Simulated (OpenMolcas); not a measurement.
## Excited-state calculation, with input and output: PH4 (charge +1) (part 1 of 3)

System: PH4 (phosphonium), charge +1, multiplicity 3.
Method: CASPT2/6-31G (OpenMolcas 26.06).

The geometry is that of the parent species in another charge or spin state. The geometry comes from this level: GFN2-xTB.

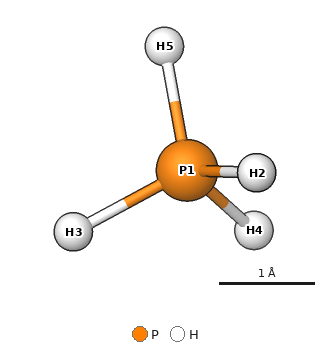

*The structure as given in the input (ball-and-stick view, seen at a tilt; atoms are numbered from 1 in the order of the input).*

### Key numbers

```tsv
quantity	value
outcome	converged
total energy	−342.377347 hartree
CASSCF energy	−342.329353 hartree
basis functions	21
hardware	1 thread of Arm Neoverse V2, 24 GiB of memory available, shared host
wall time	2.8 s
peak memory	0.081 GiB
```

### Input
```
* H4P CASPT2

&gateway
  coord
  5
  angstrom
  P       -0.000020       0.000000       0.000050
  H        1.357460      -0.061330       0.210450
  H       -0.617320      -1.016050       0.691010
  H       -0.261860      -0.133750      -1.343340
  H       -0.478250       1.211140       0.441830
  basis=6-31G
  group=NoSym
  ricd

&seward

&rasscf
  fileorb=$CurrDir/step2.RasOrb
  spin=3
  nactel=6 0 0
  inactive=6
  ras2=6
  ciroot=3 3 1
  orblisting=Few
  orbappear=Compact

&caspt2
  multistate=all
  nomultistate
  ipea=0
  sig2=0.3
```

Command:
```bash
export MOLCAS_MEM=1860
pymolcas step8.inp > step8.log
```

### Log
```
--- Start Module: gateway ---

                                              &GATEWAY

                       available to each process: 1.9 GB of memory, 1 thread

++    Symmetry information:
      ---------------------

                    Character Table for C1

                             E
                    a        1  x, y, xy, Rz, z, xz, Ry, yz, Rx, I
--

++    Basis set information:
      ----------------------

      Basis set label: P.6-31G.........

      Electronic valence basis set:
      ------------------
      Associated Effective Charge  15.000000 au
      Associated Actual Charge     15.000000 au
      Nuclear Model: Point charge

      Shell  nPrim  nBasis  Cartesian Spherical Contaminant
         s      16       4        X
         p      10       3        X

      Basis set label: H.6-31G.........

      Electronic valence basis set:
      ------------------
      Associated Effective Charge   1.000000 au
      Associated Actual Charge      1.000000 au
      Nuclear Model: Point charge

      Shell  nPrim  nBasis  Cartesian Spherical Contaminant
         s       4       2        X
--

++    Molecular structure info:
      -------------------------

                    ************************************************
                    **** Cartesian Coordinates / bohr, angstrom ****
                    ************************************************

     Center  Label                x              y              z                     x              y              z
        1      P1              -0.000038       0.000000       0.000094             -0.000020       0.000000       0.000050
        2      H2               2.565228      -0.115897       0.397693              1.357460      -0.061330       0.210450
        3      H3              -1.166566      -1.920056       1.305820             -0.617320      -1.016050       0.691010
        4      H4              -0.494844      -0.252751      -2.538545             -0.261860      -0.133750      -1.343340
        5      H5              -0.903762       2.288723       0.834938             -0.478250       1.211140       0.441830

                    ***************************************
                    *    InterNuclear Distances / bohr    *
                    ***************************************

               1 P1            2 H2            3 H3            4 H4            5 H5
    1 P1       0.000000
    2 H2       2.598481        0.000000
    3 H3       2.598523        4.243344        0.000000
    4 H4       2.598731        4.243142        4.243849        0.000000
    5 H5       2.598448        4.243497        4.243185        4.243429        0.000000

                    *******************************************
                    *    InterNuclear Distances / angstrom    *
                    *******************************************

               1 P1            2 H2            3 H3            4 H4            5 H5
    1 P1       0.000000
    2 H2       1.375057        0.000000
    3 H3       1.375079        2.245481        0.000000
    4 H4       1.375189        2.245374        2.245748        0.000000
    5 H5       1.375039        2.245562        2.245397        2.245526        0.000000

                    **************************************
                    *    Valence Bond Angles / degree    *
                    **************************************
                          Atom centers                 Phi
                      2 H2       1 P1       3 H3       109.47
                      2 H2       1 P1       4 H4       109.46
                      2 H2       1 P1       5 H5       109.48
                      3 H3       1 P1       4 H4       109.48
                      3 H3       1 P1       5 H5       109.47
                      4 H4       1 P1       5 H5       109.47
--

            Nuclear Potential Energy             24.50379514 au

--- Stop Module: gateway /rc=_RC_ALL_IS_WELL_ ---

--- Start Module: seward ---

                                              &SEWARD

                       available to each process: 1.9 GB of memory, 1 thread

               SEWARD will generate:
                  Multipole Moment integrals up to order  2
                  Kinetic Energy integrals
                  Nuclear Attraction integrals (point charge)
                  One-Electron Hamiltonian integrals
                  Velocity integrals
                  Orbital angular momentum around ( -0.0000   0.0000   0.0001 )
                  Velocity quadrupole around ( -0.0000   0.0000   0.0001 )
                  RI decomposed two-electron repulsion integrals stored Cholesky style
                   - acCD auxiliary basis
                   - CD Threshold:   1.00E-04

                   Integrals are discarded if absolute value <: 1.00E-14
                   Integral cutoff threshold is set to       <: 1.00E-16

            Nuclear Potential Energy             24.50379514 au

      Basis set specifications :
      Symmetry species         a
      Basis functions           21

--- Stop Module: seward /rc=_RC_ALL_IS_WELL_ ---

--- Start Module: rasscf ---

                                              &RASSCF

                       available to each process: 1.9 GB of memory, 1 thread

      Header of the ONEINT file:
      --------------------------

      OrdInt status: non-squared

      Cartesian coordinates in angstrom:
      -----------------------------------------------------
      No.  Label        X            Y            Z
      -----------------------------------------------------
       1   P1        -0.00002000   0.00000000   0.00005000
       2   H2         1.35746000  -0.06133000   0.21045000
       3   H3        -0.61732000  -1.01605000   0.69101000
       4   H4        -0.26186000  -0.13375000  -1.34334000
       5   H5        -0.47825000   1.21114000   0.44183000
      -----------------------------------------------------
      Nuclear repulsion energy =   24.50379514

++    Wave function specifications:
      -----------------------------

      Number of closed shell electrons          12
      Number of electrons in active shells       6
      Max number of holes in RAS1 space          0
      Max nr of electrons in RAS3 space          0
      Number of inactive orbitals                6
      Number of active orbitals                  6
      Number of secondary orbitals               9
      Spin quantum number                      1.0
      State symmetry                             1
--

++    Orbital specifications:
      -----------------------

      Symmetry species                           1
                                                 a
      Frozen orbitals                            0
      Inactive orbitals                          6
      Active orbitals                            6
      RAS1 orbitals                              0
      RAS2 orbitals                              6
      RAS3 orbitals                              0
      Secondary orbitals                         9
      Deleted orbitals                           0
      Number of basis functions                 21
--

++    CI expansion specifications:
      ----------------------------

      Number of CSFs                           189
      Number of determinants                   225
      Number of root(s) required                 3
      Root chosen for geometry opt.              3
      CI roots used                              1     2     3
      weights                                0.333 0.333 0.333
      highest root included in the CI            3
      max. size of the explicit Hamiltonian    189
--

++    Optimization specifications:
      ----------------------------

      RASSCF algorithm: LK RI/DF
      Maximum number of macro iterations       200
      Maximum number of SX iterations          100
      Threshold for RASSCF energy            1.000E-08
      Threshold for max MO rotation          1.000E-01
      Threshold for max BLB element          1.000E-04
      Level shift parameter                  5.000E-01
      Make Quasi-Newton update
--

      The MO-coefficients are taken from the file:
      step2.RasOrb
      Title: RASSCF average (pseudo-natural) orbitals

      Total molecular charge    1.00

      ************************************************************************************************************************
      *                                            Wave function control section                                             *
      ************************************************************************************************************************

                                         RASSCF iterations: Energy and convergence statistics
                                         ----------------------------------------------------

          iter iter root      energy       change     param      element    value   shift minimum  type update hh:mm:ss
 Nr of preliminary CI iterations:   1
        1   1   23    0  -342.28761729    0.00E+00  -7.97E-02    8  20 1  2.57E-02*  0.42   0.00    SX    NO    0:00:00
        2   1   66    0  -342.29715194   -9.53E-03* -7.46E-02   12  18 1 -1.98E-02*  0.43   0.00    SX    NO    0:00:00
        3   1   23    0  -342.30593135   -8.78E-03*  6.69E-02   12  18 1 -1.83E-02*  0.43   0.00    SX    NO    0:00:00
        4   1    9    0  -342.31143569   -5.50E-03* -5.55E-02   12  18 1 -1.09E-02*  0.43   0.00    SX    NO    0:00:00
        5   1    8    0  -342.31417379   -2.74E-03* -6.64E-02   10  13 1 -7.79E-03*  0.43   2.50    LS   YES    0:00:00
        6   1    7    0  -342.31605779   -1.88E-03* -3.69E-02   10  13 1 -4.84E-03*  0.43   1.63    LS   YES    0:00:00
        7   1    7    0  -342.31639371   -3.36E-04* -2.86E-02   12  18 1  6.44E-03*  0.43   1.14    QN   YES    0:00:00
        8   1    6    0  -342.31680650   -4.13E-04* -3.76E-02   12  18 1  3.86E-03*  0.43   2.46    LS   YES    0:00:00
        9   1    6    0  -342.31703236   -2.26E-04*  6.62E-03    9  18 1  1.98E-03*  0.42   1.12    QN   YES    0:00:00
       10   1    6    0  -342.31709074   -5.84E-05*  5.30E-03    9  18 1  1.01E-03*  0.42   1.82    LS   YES    0:00:00
       11   1    6    0  -342.31710517   -1.44E-05*  3.66E-03   12  18 1 -1.16E-03*  0.42   1.00    QN   YES    0:00:00
       12   1    5    0  -342.31711740   -1.22E-05*  2.57E-03    7  13 1  3.69E-04*  0.42   1.71    LS   YES    0:00:00
       13   1    5    0  -342.31711994   -2.53E-06*  1.25E-03    9  18 1 -4.06E-04*  0.42   1.01    QN   YES    0:00:00
       14   1    5    0  -342.31712142   -1.48E-06*  1.18E-03    9  18 1 -1.56E-04*  0.42   1.95    LS   YES    0:00:00
       15   1    5    0  -342.31712186   -4.45E-07* -3.26E-04    9  19 1 -1.24E-04*  0.42   0.98    QN   YES    0:00:00
       16   1    4    0  -342.31712193   -6.55E-08* -2.39E-04    9  19 1 -4.34E-05   0.42   1.73    LS   YES    0:00:00
       17   1    4    0  -342.31712194   -1.45E-08*  1.59E-04    5  16 1 -3.33E-05   0.42   1.01    QN   YES    0:00:00
       18   1    4    0  -342.31712195   -7.35E-09  -7.77E-05    9  19 1  1.24E-05   0.42   1.51    QN   YES    0:00:00
      Convergence after 18 iterations
       19   1    4    0  -342.31712195   -1.74E-09  -7.77E-05    9  14 1 -4.65E-06   0.42   1.51    QN   YES    0:00:00

      ************************************************************************************************************************
                                                      Wave function printout:
                       occupation of active orbitals, and spin coupling of open shells (u,d: Spin up or down)
      ************************************************************************************************************************

      Note: transformation to natural orbitals
      has been made, which may change the order of the CSFs.

      printout of CI-coefficients larger than  0.05 for root  1
      energy=    -342.329353
      conf/sym  111111     Coeff  Weight
             1  22uu00  -0.64923 0.42150
             2  22u0u0  -0.06917 0.00478
             4  2u2u00   0.06752 0.00456
             5  2u20u0  -0.64789 0.41977
             9  u2200u  -0.35033 0.12273
            55  2u02u0   0.05977 0.00357
            74  20uu20   0.05996 0.00359

      printout of CI-coefficients larger than  0.05 for root  2
      energy=    -342.311034
      conf/sym  111111     Coeff  Weight
             1  22uu00  -0.19497 0.03801
             2  22u0u0  -0.45752 0.20932
             3  22u00u  -0.31448 0.09890
             4  2u2u00  -0.46120 0.21271
             5  2u20u0   0.19787 0.03915
             6  2u200u  -0.54372 0.29563
             7  u22u00  -0.11479 0.01318
             8  u220u0  -0.25922 0.06719

      printout of CI-coefficients larger than  0.05 for root  3
      energy=    -342.310978
      conf/sym  111111     Coeff  Weight
             1  22uu00  -0.45662 0.20850
             2  22u0u0   0.19300 0.03725
             3  22u00u   0.54863 0.30100
             4  2u2u00   0.19358 0.03747
             5  2u20u0   0.45981 0.21142
             6  2u200u  -0.31299 0.09796
             7  u22u00   0.25952 0.06735
             8  u220u0  -0.11462 0.01314

      Natural orbitals and occupation numbers for root  1
      sym 1:   1.859435   1.547448   1.544687   0.452691   0.449900   0.145840

      Natural orbitals and occupation numbers for root  2
      sym 1:   1.970490   1.322493   1.665483   0.031632   0.332086   0.677815

      Natural orbitals and occupation numbers for root  3
      sym 1:   1.949842   1.702462   1.306094   0.053231   0.294053   0.694317

      ************************************************************************************************************************
      *                                                    Final results                                                     *
      ************************************************************************************************************************

++    Final optimization conditions:
      ------------------------------
```
